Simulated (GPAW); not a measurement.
# Property calculation, with input and output: SiClF₂

System: SiClF₂, multiplicity 2, SMILES F[Si](F)Cl.
Method: PBE/real-space grid, UKS, scalar-relativistic datasets (GPAW 26.7.0).

The geometry comes from this level: PBE0-D4/def2-TZVP.

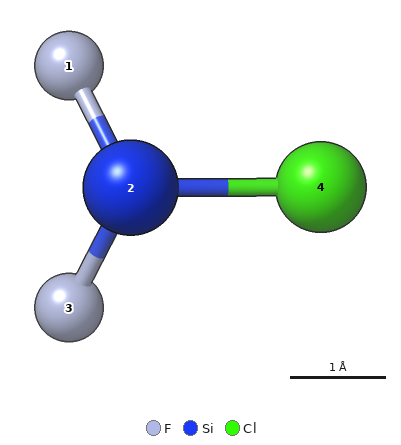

Fig. 1: The input geometry (ball-and-stick view, seen at a tilt; atoms are numbered from 1 in the order of the input). Bond lengths as drawn: Cl–Si 2.04 Å and F–Si 1.58 Å.

### The input (mol_sp.py)
```python
import numpy as np
from ase import Atoms
from ase.units import Debye
from gpaw import GPAW

atoms = Atoms('FSiFCl',
    positions=[[  1.308200,   0.129000,   0.798000],
               [  0.221200,  -0.316500,  -0.265700],
               [ -0.871800,  -1.157400,   0.514900],
               [ -0.657600,   1.344900,  -1.047300]])
atoms.center(vacuum=4.5)
atoms.set_initial_magnetic_moments([0.25, 0.25, 0.25, 0.25])

calc = GPAW(mode='fd',
            xc='PBE',
            h=0.18,
            maxiter=150,
            symmetry='off',
            occupations={'name': 'fermi-dirac', 'width': 0.0, 'fixmagmom': True},
            txt='-')
atoms.calc = calc

energy = atoms.get_potential_energy()
print(f'Energy: {energy:.5f} eV')
forces = atoms.get_forces()
print('Forces (eV/Ang)')
for symbol, f in zip(atoms.symbols, forces):
    print(f'{symbol:2} {f[0]:9.4f} {f[1]:9.4f} {f[2]:9.4f}')
dipole = atoms.get_dipole_moment() / Debye
print(f'Dipole = {np.linalg.norm(dipole):.3f} D')
print('Moments:', atoms.get_magnetic_moments().round(3))
```

Launch command:
```bash
python mol_sp.py
```

### Output
```
__  _  _
 | _ |_)|_||  |
 |__||  | ||/\| - 26.7.0

units:  Angstrom and eV
cores:  1
OpenMP: False

Versions:
  Python: 3.12.14
  ASE:    3.29.0
  Numpy:  2.5.5
  Scipy:  1.18.1
  Libxc:  7.0.0

        _gpaw.cpython-312-aarch64-linux-gnu.so

Input parameters:
  mode=FD(),
  h=0.18,
  maxiter=150,
  occupations=Occupations(name='fermi-dirac', width=0.0, fixmagmom=True),
  symmetry=Symmetry(point_group=False, time_reversal=False),
  xc=XC(name='PBE')

Diagonalizing LCAO Hamiltonian
Converting LCAO to fd mode
        .--------------------------.
       /|                          |
      / |                          |
     /  |                          |
    /   |                          |
   /    |                          |
  /     |                          |
 *      |                          |
 |      |                          |
 |      |            F             |
 |      |      F CSi               |
 |      |                          |
 |      |                          |
 |      .--------------------------.
 |     /                          /
 |    /                          /
 |   /                          /
 |  /                          /
 | /                          /
 |/                          /
 *--------------------------*

Atoms  # Å, Bohr magnetons
|   | symbol |        x |        y |        z |    initial magnetic moments |
|---|--------|----------|----------|----------|-----------------------------|
| 0 |      F | 6.680000 | 5.786400 | 6.345300 | ( 0.0000,  0.0000,  0.2500) |
| 1 |     Si | 5.593000 | 5.340900 | 5.281600 | ( 0.0000,  0.0000,  0.2500) |
| 2 |      F | 4.500000 | 4.500000 | 6.062200 | ( 0.0000,  0.0000,  0.2500) |
| 3 |     Cl | 4.714200 | 7.002300 | 4.500000 | ( 0.0000,  0.0000,  0.2500) |

Unit cell  # Å
| periodic |         x |         y |         z |   lengths |    angles |
|----------|-----------|-----------|-----------|-----------|-----------|
|       no | 11.180000 |  0.000000 |  0.000000 | 11.180000 | 90.000000 |
|       no |  0.000000 | 11.502300 |  0.000000 | 11.502300 | 90.000000 |
|       no |  0.000000 |  0.000000 | 10.845300 | 10.845300 | 90.000000 |

Number of symmetries: 1
Symmetry operations  # r_c * U_cc + t_c -> r_c
|   | kind |            matrix            |
|---|------|------------------------------|
| 0 |  E   |  1, 0, 0,  0, 1, 0,  0, 0, 1 |

BZ-sampling:
  Number of BZ points: 1
  Number of IBZ points: 1

  Monkhorst-Pack size: [1, 1, 1]
  Monkhorst-Pack shift: [0, 0, 0]

K-points  # in reciprocal-cell coordinates
|   |                                coordinates |     weight |
|---|--------------------------------------------|------------|
| 0 | (  0.00000000,   0.00000000,   0.00000000) | 1.00000000 |

Uniform wave function grid shape: (np.int64(63), np.int64(63), np.int64(59))
Spin-components: 2 (collinear spins)
Bands:           16
Projectors:      20
Spin-degeneracy: 1
Datatype:        float64

  Storage: CPU
  Wave functions: 59_947_776 bytes (59_947_776 per core)

Parallelization:
  kpt:    1
  domain: 1
  band:   1

Density:
  Valence electrons: 25.0
  Components: 2
  Grid points: [64 64 60]
  Charge: 0.0  # |e|

Potential:
  Grid points: [64 64 60]

species:
  F:
    name:    Fluorine
    Z:       9.0
    valence: 7
    core:    2
    charge:  0.0  # [|e|]
    file:    F.PBE.gz
    compensation charges:
      type: gauss
      rc: 0.20  # [Å]
      lmax: 2
    cutoffs:
      filter: 1.14  # [Å]
      core: 0.74  # [Å]
    projectors
    | kind |    occ | energy [eV] | rcut [Å] |
    |------|--------|-------------|----------|
    |   2s |  2.000 |     -29.898 |    0.635 |
    |   2p |  5.000 |     -11.110 |    0.635 |
    |    s |        |      -2.687 |    0.635 |
    |    p |        |      16.102 |    0.635 |
    |    d |        |       0.000 |    0.635 |

    Using partial waves for F as LCAO basis

  Si:
    name:    Silicon
    Z:       14.0
    valence: 4
    core:    10
    charge:  0.0  # [|e|]
    file:    Si.PBE.gz
    compensation charges:
      type: gauss
      rc: 0.33  # [Å]
      lmax: 2
    cutoffs:
      filter: 1.86  # [Å]
      core: 2.06  # [Å]
    projectors
    | kind |    occ | energy [eV] | rcut [Å] |
    |------|--------|-------------|----------|
    |   3s |  2.000 |     -10.812 |    1.058 |
    |   3p |  2.000 |      -4.081 |    1.058 |
    |    s |        |      16.399 |    1.058 |
    |    p |        |      23.130 |    1.058 |
    |    d |        |       0.000 |    1.058 |

    Using partial waves for Si as LCAO basis

  Cl:
    name:    Chlorine
    Z:       17.0
    valence: 7
    core:    10
    charge:  0.0  # [|e|]
    file:    Cl.PBE.gz
    compensation charges:
      type: gauss
      rc: 0.25  # [Å]
      lmax: 2
    cutoffs:
      filter: 1.40  # [Å]
      core: 1.49  # [Å]
    projectors
    | kind |    occ | energy [eV] | rcut [Å] |
    |------|--------|-------------|----------|
    |   3s |  2.000 |     -20.689 |    0.794 |
    |   3p |  5.000 |      -8.594 |    0.794 |
    |    s |        |       6.523 |    0.794 |
    |    p |        |      18.617 |    0.794 |
    |    d |        |       0.000 |    0.794 |

    Using partial waves for Cl as LCAO basis

Reference energy: -25869.455216  # eV

eigensolver:
  PPCG
  Converge bands: occupied
  niter=2

density mixing:
  MSR1-Mixer
  Pratt-step length: 0.05
  Maximum mixing coefficient: 0.75
  Old densities: 10
  SVD Regularization: 0.005
  Good broyden scale: 1.0
  Trust region scale: 1.0
  Backstep threshold: 4.0
  History deletion threshold: 6.0
  Fourier metric: weight=20.0, sigma=0.015

occupation numbers:
  Fixed magnetic moment: 1.000
  # Zero width

FastPoissonSolver using
    Stencil: 6*3+1=19 point O(h^6) finite-difference Laplacian
    FFT axes: []
    FST axes: [np.int64(2), np.int64(0), np.int64(1)]

xc functional:
  name: PBE with 2 nearest neighbor stencil
interpolation: tri-quintic # 5. degree polynomial

Initialization done in: 1.813 s

convergence criteria:
- Maximum [total energy] change in last 3 cyles: 0.0005 eV / valence electron
- Maximum integral of absolute [dens]ity change: 0.0001 electrons / valence electron
- Maximum integral of absolute [eigenst]ate change: 4e-08 eV^2 / valence electron
maximum number of iterations: 150

SCF iterations
|iter     |     time |      energy | eigst |  dens |  magmom |
|---------|----------|-------------|-------|-------|---------|
|iter:   1| 00:00:03 |  -19.205242 | +0.91 |       |  +0.9971|
|iter:   2| 00:00:06 |  -19.005974 | -0.21 | -0.84 |  +0.9972|
|iter:   3| 00:00:08 |  -18.429079 | +0.21 | -0.88 |  +0.9987|
|iter:   4| 00:00:10 |  -18.520955 | -0.72 | -1.29 |  +0.9993|
|iter:   5| 00:00:12 |  -18.562387 | -1.42 | -1.56 |  +0.9999|
|iter:   6| 00:00:14 |  -18.567071 | -2.01 | -2.07 |  +1.0000|
|iter:   7| 00:00:16 |  -18.567440c| -2.84 | -2.69 |  +1.0000|
|iter:   8| 00:00:18 |  -18.567492c| -3.56 | -3.24 |  +1.0000|
|iter:   9| 00:00:20 |  -18.567502c| -4.25 | -3.58 |  +1.0000|
|iter:  10| 00:00:23 |  -18.567504c| -4.83 | -4.01c|  +1.0000|
|iter:  11| 00:00:25 |  -18.567505c| -5.48 | -4.34c|  +1.0000|
|iter:  12| 00:00:27 |  -18.567505c| -6.04 | -4.67c|  +1.0000|
|iter:  13| 00:00:29 |  -18.567505c| -6.68 | -5.10c|  +1.0000|
|iter:  14| 00:00:33 |  -18.567505c| -7.20 | -5.22c|  +1.0000|
|iter:  15| 00:00:36 |  -18.567505c| -7.57c| -5.62c|  +1.0000|

Converged in 15 steps
SCF loop duration: 34.312 s (2.287 s/step)
Energy contributions relative to reference atoms: (reference = -25869.455216)

Energy contributions:
  Kinetic:          24.316308
  Coulomb:         -24.064471
  Zero:              0.546381
  External:          0.000000
  Xc:              -19.365723
  Entropy:           0.000000
  Spinorbit:         0.000000
  ----------------------------
  Free energy:     -18.567505
  Extrapolated:    -18.567505

dipole moment: (0.047980, -0.043357, -0.173346)  # |e|*Ang

Total magnetic moment: (0.000000, 0.000000, 1.000000)

Local magnetic moments
|        x |        y |        z |
|----------|----------|----------|
| 0.000000 | 0.000000 | 0.047900 |  # F    0
| 0.000000 | 0.000000 | 0.292643 |  # Si   1
| 0.000000 | 0.000000 | 0.047916 |  # F    2
| 0.000000 | 0.000000 | 0.063419 |  # Cl   3

Fermi levels: -2.555, -5.319
Eigenvalues  # (at kpt = [0.000, 0.000, 0.000])
| band index |      eig [eV] | occ [0-1] |      eig [eV] | occ [0-1] |
|------------|---------------|-----------|---------------|-----------|
|          0 |       -30.888 |     1.000 |       -30.775 |     1.000 |
|        ... |               |           |               |           |
|          5 |       -12.092 |     1.000 |       -11.982 |     1.000 |
|          6 |       -11.835 |     1.000 |       -11.621 |     1.000 |
|          7 |       -11.035 |     1.000 |       -10.934 |     1.000 |
|          8 |       -10.732 |     1.000 |       -10.605 |     1.000 |
|          9 |       -10.665 |     1.000 |       -10.554 |     1.000 |
|         10 |        -8.910 |     1.000 |        -8.796 |     1.000 |
|         11 |        -8.728 |     1.000 |        -8.674 |     1.000 |
|         12 |        -6.269 |     1.000 |        -4.369 |     0.000 |
|         13 |        -0.740 |     0.000 |        -0.149 |     0.000 |
|         14 |        -0.547 |     0.000 |        -0.124 |     0.000 |
|         15 |        -0.258 |     0.000 |         0.122 |     0.000 |

Gap: 3.629 eV
Transition (v -> c):
  (s=1, k=0, n=12, [0.00, 0.00, 0.00]) -> (s=0, k=0, n=13, [0.00, 0.00, 0.00])
No difference between direct/indirect transitions
vacuum-level: 0.000  # V
Energy: -18.56750 eV

Forces  # eV/Ang
|        x |        y |        z |
|----------|----------|----------|
|  0.88373 |  0.46058 |  0.67418 |  # F    0
|  0.17664 | -0.04507 | -1.11327 |  # Si   1
| -0.79982 | -0.59657 |  0.54672 |  # F    2
| -0.19145 |  0.36278 | -0.14962 |  # Cl   3

Force computation time: 0.089  # s
Forces (eV/Ang)
F     0.8837    0.4606    0.6742
Si    0.1766   -0.0451   -1.1133
F    -0.7998   -0.5966    0.5467
Cl   -0.1915    0.3628   -0.1496
Dipole = 0.889 D
Moments: [0.048 0.293 0.048 0.063]
```

### Key numbers

```json
{"quantity": "outcome", "value": "converged"}
{"quantity": "energy relative to the program's reference atoms", "value": "−18.5675 eV"}
{"quantity": "largest force", "value": "1.203 eV/Å"}
{"quantity": "dipole moment", "value": "0.89 D"}
{"quantity": "hardware", "value": "1 thread of Arm Neoverse V2, 24 GiB of memory available, shared host"}
{"quantity": "wall time", "value": "37 s"}
{"quantity": "peak memory", "value": "0.84 GiB"}
```
